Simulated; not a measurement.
## Geometry relaxation of CH₄AlF₃ (part 1 of 2)

CH₄AlF₃, computed with RHF/def2-SVP.

The input holds or restrains some coordinates. It belongs to a series of runs on one base structure; here: pulled along the bonds that form and break, towards end B. Figures and captions count atoms from 1; the log counts them from 0 in places.

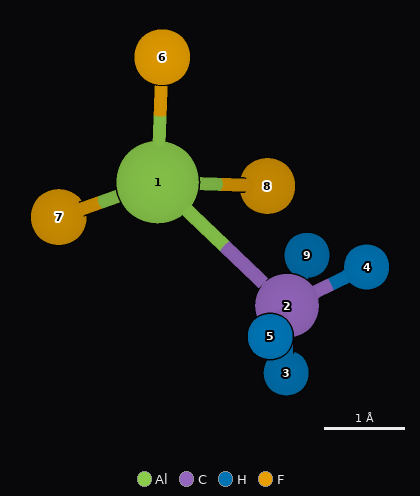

Figure 1. The input geometry (ball-and-stick view, seen at an oblique angle; atoms are numbered from 1 in the order of the input). Sticks mark near contacts.

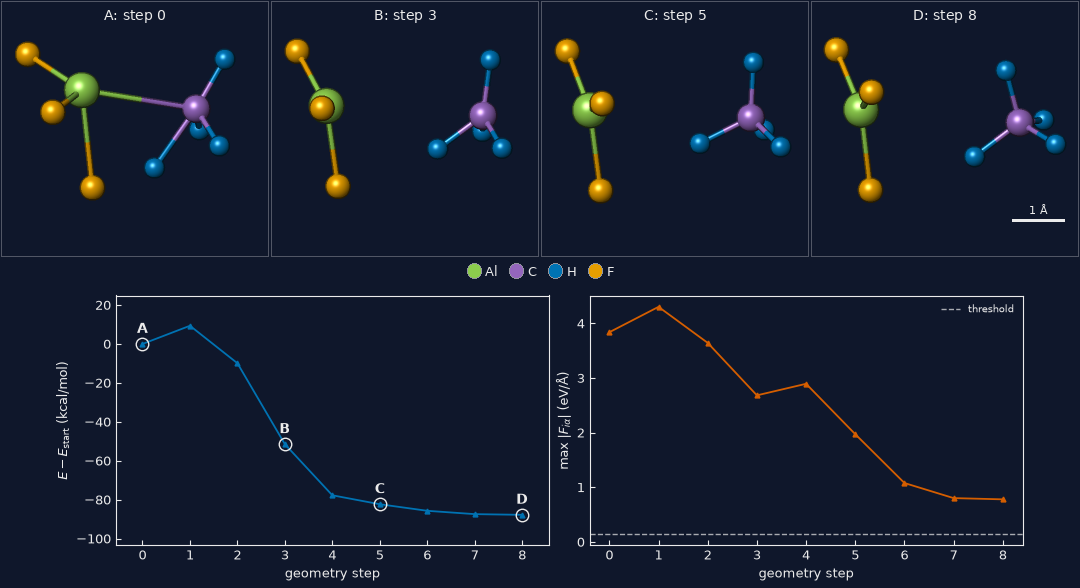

Figure 2. Frames of the restrained relaxation (ball-and-stick view, seen at a tilt) above the curves, on which the letters mark them (the first geometry is step 0 here and step 1 in the log).

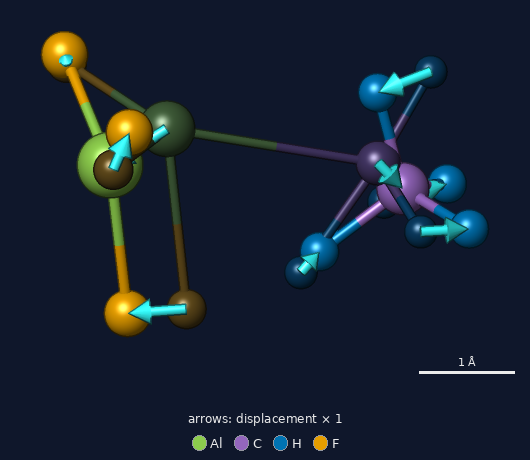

Figure 3. Start (faint) and end (solid) with the displacements as teal arrows, at true length (ball-and-stick view, seen at a tilt). The two geometries are laid on each other by the best rigid fit. The atom that moves furthest after the best rigid fit is Al1 (0.71 Å). By element the largest moves are Al 0.71 Å, H 0.70 Å, F 0.62 Å, C 0.39 Å. Among the contacts that change: Al1–C2 2.320 → 3.163 Å, Al1–F8 1.990 → 1.661 Å, C2–H9 1.417 → 1.102 Å, Al1–F6 1.690 → 1.630 Å. New bonds form: C2–H9 (1.42 → 1.10 Å). Among the angles that change: H5–C2–H9 173.9° → 112.3°, H4–C2–H9 68.7° → 108.2°, H3–C2–H9 76.6° → 108.7°. After 8 geometry steps the energy has fallen by 87.8 kcal/mol. Largest force component: 3.8 eV/Å at the start, 0.78 eV/Å at the end. (Atoms are counted from 1 in the order of the input.)

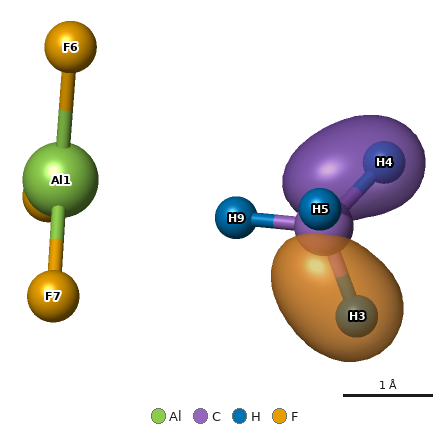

Figure 4. The HOMO−1 at ±0.3 Å⁻³ᐟ² (orange and purple are the two phases), seen at a tilt. Its weight (Hirshfeld) is mainly on C2 (50 %), H3 (25 %) and H4 (20 %). Its energy is −15.57 eV.

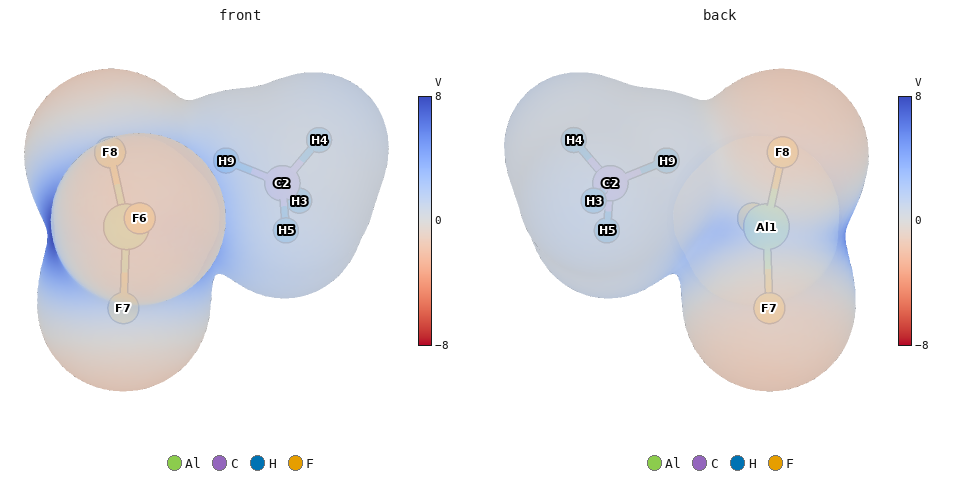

Figure 5. The molecular electrostatic potential painted on the density surface at 0.002 e/bohr³, seen at a tilt and from behind; the colour scale runs from red (negative) to blue (positive).

The input that produced these results follows, with the program's output.

Input file:
```yaml
crystal:
  periodic: [false, false, false]
  atoms:
    - { symbol: Al, position_ang: [0.0, 0.0, 0.0] }
    - { symbol: C, position_ang: [0.0, 0.0, 2.32] }
    - { symbol: H, position_ang: [-0.9996, -0.3092, 2.6905] }
    - { symbol: H, position_ang: [0.7676, -0.7111, 2.6905] }
    - { symbol: H, position_ang: [0.232, 1.0203, 2.6905] }
    - { symbol: F, position_ang: [1.4635, 0.0, -0.845] }
    - { symbol: F, position_ang: [-1.4635, 0.0, -0.845] }
    - { symbol: F, position_ang: [-0.2549, -1.8712, 0.6275] }
    - { symbol: H, position_ang: [-0.1755, -1.2885, 1.7562] }
basis:
  gaussian: { orbitals: def2-SVP }
hamiltonian:
  xc: hf
relax:
  f_tol: 0.15
  max_steps: 25
  restrain:
    - { distance: [0, 7], at: 1.69, k: 30.0 }
    - { distance: [8, 1], at: 1.11, k: 30.0 }
    - { distance: [0, 1], at: 3.17, k: 30.0 }
    - { distance: [8, 7], at: 2.12, k: 30.0 }
output:
  orbitals: {}
```

Run as:
```bash
dft run input.yaml --threads 1 --pin off --max-ram 2048MiB --backend cpu --events-out ev --progress --plain --runs-dir out
```

The program's output:
```
The last accepted step is kept in [file] (removed where the run ends without a failure and the disk answers)
Engine: dft, aarch64-unknown-linux-gnu
Functional definition: HF
  exchange = exact_x
  correlation = 0
963 factors; integrals over basis functions are off by at most 3.7e-4 eV
mean field evaluation 1: about -15783.1831 eV, gradient 4.6e1 eV
mean field evaluation 2: about -15783.2239 eV, gradient 4.6e1 eV
mean field evaluation 4: about -15787.1708 eV, gradient 2.5e0 eV
mean field evaluation 8: about -15787.2099 eV, gradient 8.1e-2 eV
mean field -15787.20997506 eV, -580.1692656283 hartree, gradient 3.5e-5 eV, S^2 0.000000; 0 other end points of the search recorded, 0 dependent functions left out
the calculation of the forces begins
reference -15787.20997506 eV, -580.1692656283 hartree; 25, 25 occupied and 69, 69 virtual orbitals, 963 factors
relax step   1: F+E_penalty+E_count = -15787.20997506 eV  Δ(F+E_penalty+E_count) = +0.000e0 eV  max|allowed force component| = 3.839e0 eV/Å  E_restraint = 24.37291561 eV  max|allowed force component, restraints' pulls added| = 2.303e1 eV/Å  Δτ_max = 0.0000 Å  (37 SCF iters, accepted)
  distance Al 0 - F 7 = 1.9900 Å
  distance H 8 - C 1 = 1.4174 Å
  distance Al 0 - C 1 = 2.3200 Å
  distance H 8 - F 7 = 1.2727 Å
these checks for a lower state are left out or cut short: starts, cluster_reference, orbital_swaps, neighbouring_geometries, increment
963 factors; integrals over basis functions are off by at most 3.5e-4 eV
mean field evaluation 16: about -15786.8032 eV, gradient 7.7e-1 eV
mean field -15786.80417216 eV, -580.1543526466 hartree, gradient 2.4e-5 eV, S^2 0.000000; 0 other end points of the search recorded, 0 dependent functions left out
the calculation of the forces begins
reference -15786.80417216 eV, -580.1543526466 hartree; 25, 25 occupied and 69, 69 virtual orbitals, 963 factors
relax step   2: F+E_penalty+E_count = -15786.80417216 eV  Δ(F+E_penalty+E_count) = +4.058e-1 eV  max|allowed force component| = 4.304e0 eV/Å  E_restraint = 9.96049821 eV  max|allowed force component, restraints' pulls added| = 1.719e1 eV/Å  Δτ_max = 0.1947 Å  (43 SCF iters, accepted)
  distance Al 0 - F 7 = 1.8770 Å
  distance H 8 - C 1 = 1.2894 Å
  distance Al 0 - C 1 = 2.6385 Å
  distance H 8 - F 7 = 1.5593 Å
these checks for a lower state are left out or cut short: starts, cluster_reference, orbital_swaps, neighbouring_geometries, increment
963 factors; integrals over basis functions are off by at most 3.5e-4 eV
mean field -15787.63907537 eV, -580.1850347737 hartree, gradient 8.5e-5 eV, S^2 0.000000; 0 other end points of the search recorded, 0 dependent functions left out
the calculation of the forces begins
reference -15787.63907537 eV, -580.1850347737 hartree; 25, 25 occupied and 69, 69 virtual orbitals, 963 factors
relax step   3: F+E_penalty+E_count = -15787.63907537 eV  Δ(F+E_penalty+E_count) = -8.349e-1 eV  max|allowed force component| = 3.644e0 eV/Å  E_restraint = 1.87452700 eV  max|allowed force component, restraints' pulls added| = 6.793e0 eV/Å  Δτ_max = 0.1929 Å  (37 SCF iters, accepted)
  distance Al 0 - F 7 = 1.7341 Å
  distance H 8 - C 1 = 1.1282 Å
  distance Al 0 - C 1 = 2.8952 Å
  distance H 8 - F 7 = 1.9028 Å
these checks for a lower state are left out or cut short: starts, cluster_reference, orbital_swaps, neighbouring_geometries, increment
963 factors; integrals over basis functions are off by at most 5.0e-4 eV
mean field evaluation 32: about -15789.3540 eV, gradient 5.0e-1 eV
mean field -15789.44265990 eV, -580.2513152826 hartree, gradient 6.5e-5 eV, S^2 0.000000; 0 other end points of the search recorded, 0 dependent functions left out
the calculation of the forces begins
reference -15789.44265990 eV, -580.2513152826 hartree; 25, 25 occupied and 69, 69 virtual orbitals, 963 factors
relax step   4: F+E_penalty+E_count = -15789.44265990 eV  Δ(F+E_penalty+E_count) = -1.804e0 eV  max|allowed force component| = 2.683e0 eV/Å  E_restraint = 0.10449256 eV  max|allowed force component, restraints' pulls added| = 2.431e0 eV/Å  Δτ_max = 0.1945 Å  (31 SCF iters, accepted)
  distance Al 0 - F 7 = 1.6538 Å
  distance H 8 - C 1 = 1.0954 Å
  distance Al 0 - C 1 = 3.1132 Å
  distance H 8 - F 7 = 2.0729 Å
these checks for a lower state are left out or cut short: starts, cluster_reference, orbital_swaps, neighbouring_geometries, increment
963 factors; integrals over basis functions are off by at most 5.3e-4 eV
mean field -15790.58039744 eV, -580.2931263659 hartree, gradient 6.9e-5 eV, S^2 0.000000; 0 other end points of the search recorded, 0 dependent functions left out
the calculation of the forces begins
reference -15790.58039744 eV, -580.2931263659 hartree; 25, 25 occupied and 69, 69 virtual orbitals, 963 factors
relax step   5: F+E_penalty+E_count = -15790.58039744 eV  Δ(F+E_penalty+E_count) = -1.138e0 eV  max|allowed force component| = 2.895e0 eV/Å  E_restraint = 0.01063726 eV  max|allowed force component, restraints' pulls added| = 2.397e0 eV/Å  Δτ_max = 0.1949 Å  (31 SCF iters, accepted)
  distance Al 0 - F 7 = 1.6745 Å
  distance H 8 - C 1 = 1.1112 Å
  distance Al 0 - C 1 = 3.1893 Å
  distance H 8 - F 7 = 2.1297 Å
these checks for a lower state are left out or cut short: starts, cluster_reference, orbital_swaps, neighbouring_geometries, increment
963 factors; integrals over basis functions are off by at most 5.2e-4 eV
mean field -15790.77990795 eV, -580.3004582420 hartree, gradient 6.8e-5 eV, S^2 0.000000; 0 other end points of the search recorded, 0 dependent functions left out
the calculation of the forces begins
reference -15790.77990795 eV, -580.3004582420 hartree; 25, 25 occupied and 69, 69 virtual orbitals, 963 factors
relax step   6: F+E_penalty+E_count = -15790.77990795 eV  Δ(F+E_penalty+E_count) = -1.995e-1 eV  max|allowed force component| = 1.972e0 eV/Å  E_restraint = 0.01519676 eV  max|allowed force component, restraints' pulls added| = 1.356e0 eV/Å  Δτ_max = 0.2000 Å  (31 SCF iters, accepted)
  distance Al 0 - F 7 = 1.6685 Å
  distance H 8 - C 1 = 1.1093 Å
  distance Al 0 - C 1 = 3.1872 Å
  distance H 8 - F 7 = 2.1360 Å
these checks for a lower state are left out or cut short: starts, cluster_reference, orbital_swaps, neighbouring_geometries, increment
963 factors; integrals over basis functions are off by at most 5.5e-4 eV
mean field -15790.92597019 eV, -580.3058259306 hartree, gradient 7.1e-5 eV, S^2 0.000000; 0 other end points of the search recorded, 0 dependent functions left out
the calculation of the forces begins
reference -15790.92597019 eV, -580.3058259306 hartree; 25, 25 occupied and 69, 69 virtual orbitals, 963 factors
```

Run time: the run behind this (9 atoms in its input) needed 18 s on one thread of Arm Neoverse V1, with a peak memory of 0.17 GiB. The host was shared with other jobs. The program was a development build.
